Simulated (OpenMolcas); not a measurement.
## Energy and gradient calculation, with input and output: SiHCl₂O (part 1 of 2)

SiHCl₂O, multiplicity 2, SMILES [O][SiH](Cl)Cl, computed with HF/3-21G, UHF (OpenMolcas 26.06).

The geometry comes from this level: PBE0-D4/def2-TZVP.

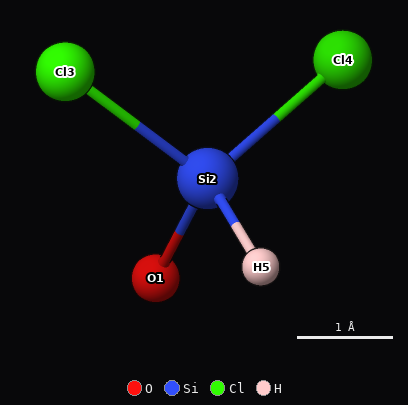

Figure 1. The structure (ball-and-stick view, seen at a tilt; atoms are numbered from 1 in the order of the input). Bond lengths as drawn: Cl–Si 2.03 Å, H–Si 1.48 Å and O–Si 1.65 Å.

Input:
```
&GATEWAY
 BasLib=$CurrDir
 Coord
 5
 bohr
 O      0.17404378    -1.35871308     2.86690350
 Si     0.15930391    -0.07558904     0.02815692
 Cl    -0.98964957     3.58027512     0.11489535
 Cl    -2.10156442    -1.99573976    -2.39957423
 H      2.85197467    -0.28931707    -0.68842723
 Basis=3-21G
 Group=NoSym

&SEWARD

&SCF
 UHF
 Spin=2
 Thresholds=1e-10 1e-07 1e-07 1e-05
 PrOrbitals=1 1

&ALASKA
```

Run on 1 thread of AMD EPYC (Zen 3), 192 GiB of memory available, shared host.

Launch command:
```bash
export MOLCAS_MEM=1860
pymolcas run.input > run.log
```

Output:
```
--- Start Module: gateway ---

                                              &GATEWAY

                       available to each process: 1.9 GB of memory, 1 thread

 Basis Set     1 Label: O.3-21G
 Basis set is read from library:.
 basistype.tbl is not found

 Basis Set     2 Label: SI.3-21G
 Basis set is read from library:.
 basistype.tbl is not found

 Basis Set     3 Label: CL.3-21G
 Basis set is read from library:.
 basistype.tbl is not found

 Basis Set     4 Label: H.3-21G
 Basis set is read from library:.
 basistype.tbl is not found

++    Symmetry information:
      ---------------------

                    Character Table for C1

                             E
                    a        1  x, y, xy, Rz, z, xz, Ry, yz, Rx, I
--

++    Basis set information:
      ----------------------

      Basis set label: O.3-21G.........

      Electronic valence basis set:
      ------------------
      Associated Effective Charge   8.000000 au
      Associated Actual Charge      8.000000 au
      Nuclear Model: Point charge

      Shell  nPrim  nBasis  Cartesian Spherical Contaminant
         s       6       3        X
         p       3       2        X

      Basis set label: SI.3-21G.........

      Electronic valence basis set:
      ------------------
      Associated Effective Charge  14.000000 au
      Associated Actual Charge     14.000000 au
      Nuclear Model: Point charge

      Shell  nPrim  nBasis  Cartesian Spherical Contaminant
         s       9       4        X
         p       6       3        X

      Basis set label: CL.3-21G.........

      Electronic valence basis set:
      ------------------
      Associated Effective Charge  17.000000 au
      Associated Actual Charge     17.000000 au
      Nuclear Model: Point charge

      Shell  nPrim  nBasis  Cartesian Spherical Contaminant
         s       9       4        X
         p       6       3        X

      Basis set label: H.3-21G.........

      Electronic valence basis set:
      ------------------
      Associated Effective Charge   1.000000 au
      Associated Actual Charge      1.000000 au
      Nuclear Model: Point charge

      Shell  nPrim  nBasis  Cartesian Spherical Contaminant
         s       3       2        X
--

++    Molecular structure info:
      -------------------------

                    ************************************************
                    **** Cartesian Coordinates / bohr, angstrom ****
                    ************************************************

     Center  Label                x              y              z                     x              y              z
        1      O1               0.174044      -1.358713       2.866903              0.092100      -0.719000       1.517100
        2      SI2              0.159304      -0.075589       0.028157              0.084300      -0.040000       0.014900
        3      CL3             -0.989650       3.580275       0.114895             -0.523700       1.894600       0.060800
        4      CL4             -2.101564      -1.995740      -2.399574             -1.112100      -1.056100      -1.269800
        5      H5               2.851975      -0.289317      -0.688427              1.509200      -0.153100      -0.364300

                    ***************************************
                    *    InterNuclear Distances / bohr    *
                    ***************************************

               1 O1            2 SI2           3 CL3           4 CL4           5 H5
    1 O1       0.000000
    2 SI2      3.115302        0.000000
    3 CL3      5.772464        3.833140        0.000000
    4 CL4      5.772346        3.833064        6.216981        0.000000
    5 H5       4.577696        2.794575        5.511547        5.511574        0.000000

                    *******************************************
                    *    InterNuclear Distances / angstrom    *
                    *******************************************

               1 O1            2 SI2           3 CL3           4 CL4           5 H5
    1 O1       0.000000
    2 SI2      1.648547        0.000000
    3 CL3      3.054656        2.028410        0.000000
    4 CL4      3.054594        2.028370        3.289885        0.000000
    5 H5       2.422412        1.478825        2.916585        2.916600        0.000000
--

            Nuclear Potential Energy            266.66546240 au

--- Stop Module: gateway /rc=_RC_ALL_IS_WELL_ ---

--- Start Module: seward ---

                                              &SEWARD

                       available to each process: 1.9 GB of memory, 1 thread

               SEWARD will generate:
                  Multipole Moment integrals up to order  2
                  Kinetic Energy integrals
                  Nuclear Attraction integrals (point charge)
                  One-Electron Hamiltonian integrals
                  Velocity integrals
                  Orbital angular momentum around ( -0.8526   0.2721  -0.2954 )
                  Velocity quadrupole around ( -0.8526   0.2721  -0.2954 )
                  Two-Electron Repulsion integrals

                   Integrals are discarded if absolute value <: 1.00E-14
                   Integral cutoff threshold is set to       <: 1.00E-16

            Nuclear Potential Energy            266.66546240 au

      Basis set specifications :
      Symmetry species         a
      Basis functions           50

--- Stop Module: seward /rc=_RC_ALL_IS_WELL_ ---
--- Module seward spent 1 second ---

--- Start Module: scf ---

                                                &SCF

                       available to each process: 1.9 GB of memory, 1 thread

++    Input section:
      --------------

      Header of the integral files:

      Cartesian coordinates in angstrom:
      -----------------------------------------------------
      No.  Label        X            Y            Z
      -----------------------------------------------------
       1   O1         0.09210000  -0.71900000   1.51710000
       2   SI2        0.08430000  -0.04000000   0.01490000
       3   CL3       -0.52370000   1.89460000   0.06080000
       4   CL4       -1.11210000  -1.05610000  -1.26980000
       5   H5         1.50920000  -0.15310000  -0.36430000
      -----------------------------------------------------
      Nuclear repulsion energy =  266.66546240
--

++    Orbital specifications:
      -----------------------

      Symmetry species               1
                                     a
      Frozen orbitals                0
      Occupied orbitals alpha       29
      Occupied orbitals beta        28
      Secondary orbitals alpha      21
      Secondary orbitals beta       22
      Deleted orbitals               0
      Total number of orbitals      50
      Number of basis functions     50
--

      Molecular charge                           0.000

++    Optimization specifications:
      ----------------------------

      SCF Algorithm: Conventional USCF
      D(i)-D(i-1) density differences are used
      Number of density matrices in core                 5
      Maximum number of NDDO SCF iterations            400
      Maximum number of HF SCF iterations              400
      Threshold for SCF energy change             1.00E-10
      Threshold for density matrix                1.00E-07
      Threshold for Fock matrix                   1.00E-07
      Threshold for linear dependence             1.00E-09
      Threshold at which DIIS is turned on        1.50E-01
      Maximum depth in the DIIS procedure                5
      Maximum depth in the BFGS Hessian update          30
      Threshold at which QNR/C2DIIS is turned on  7.50E-02
      Threshold for Norm(delta) (QNR/C2DIIS)      1.00E-05
      All orbitals punched on: UHFORB
--

      Input vectors read from INPORB
      Orbital file label: *Guess orbitals

++ Convergence information
                               UHF SCF        iterations: Energy and convergence statistics

Iter     Tot. SCF        One-elec.       Two-elec.     Energy      Max Dij or  Max Fij      DNorm      TNorm      AccCon     Time
         Energy          Energy          Energy        Change      Delta Norm                                                in Sec.

 The total and one-electron energies are shifted by a value of      1000. a.u.

   1  -276.262734030 -1293.938793554   751.010597122   0.00E+00    8.79E-01*   2.06E-01*    1.05E+01   1.86E+02   None         0.
   2  -275.518112469 -1300.756107377   758.572532506   7.45E-01*   1.45E-01*   1.82E-01*    7.71E+00   1.87E+02   EDIIS        0.
   3  -276.991863491 -1298.309270978   754.651945085  -1.47E+00*   8.85E-02*   1.02E-01*    2.23E+00   1.87E+02   c2DIIS       0.
   4  -277.075245147 -1297.895140328   754.154432779  -8.34E-02*   3.37E-02*   1.87E-02*    9.59E-01   1.87E+02   c2DIIS       0.
   5  -277.079945300 -1297.955728219   754.210320517  -4.70E-03*   3.87E-02*   4.79E-03*    2.06E-01   1.87E+02   QNRc2DIIS    0.
   6  -277.080359028 -1297.824554387   754.078732957  -4.14E-04*   3.96E-02*   3.09E-03*    6.41E-02   1.87E+02   QNRc2DIIS    0.
   7  -277.080593133 -1297.841753134   754.095697598  -2.34E-04*   4.57E-02*   2.20E-03*    5.81E-02   1.87E+02   QNRc2DIIS    0.
   8  -277.080737164 -1297.861921535   754.115721969  -1.44E-04*   2.81E-02*   2.21E-03*    5.49E-02   1.87E+02   QNRc2DIIS    0.
   9  -277.080788373 -1297.869432981   754.123182206  -5.12E-05*   3.66E-02*   1.72E-03*    3.04E-02   1.87E+02   QNRc2DIIS    0.
  10  -277.080843753 -1297.866589778   754.120283623  -5.54E-05*   5.65E-03*   6.87E-04*    4.44E-02   1.87E+02   QNRc2DIIS    0.
  11  -277.080848566 -1297.861865174   754.115554206  -4.81E-06*   3.88E-03*   3.19E-04*    8.38E-03   1.87E+02   QNRc2DIIS    0.
  12  -277.080850114 -1297.861909118   754.115596602  -1.55E-06*   7.23E-04*   4.96E-05*    6.06E-03   1.87E+02   QNRc2DIIS    0.
  13  -277.080850185 -1297.861629186   754.115316599  -7.03E-08*   2.39E-04*   1.64E-05*    1.36E-03   1.87E+02   QNRc2DIIS    0.
  14  -277.080850192 -1297.861785734   754.115473141  -6.93E-09*   5.00E-05*   4.61E-06*    4.35E-04   1.87E+02   QNRc2DIIS    0.
  15  -277.080850192 -1297.861689460   754.115376866  -3.75E-10*   1.27E-05*   1.04E-06*    9.57E-05   1.87E+02   QNRc2DIIS    0.
  16  -277.080850192 -1297.861731695   754.115419101  -3.00E-11    6.25E-06    3.85E-07*    2.29E-05   1.87E+02   QNRc2DIIS    0.
  17  -277.080850192 -1297.861720122   754.115407528  -5.00E-12    2.76E-06    1.30E-07*    1.01E-05   1.87E+02   QNRc2DIIS    0.
  18  -277.080850192 -1297.861724077   754.115411483  -9.09E-13    8.68E-07    4.66E-08     4.56E-06   1.87E+02   QNRc2DIIS    0.

       Convergence after  18 Iterations
--
```

The OpenMolcas run behind this (5 atoms in its input) took 5.4 s of wall time on one thread of AMD EPYC 7R43 (Zen 3). The machine was shared, so the time is rough.
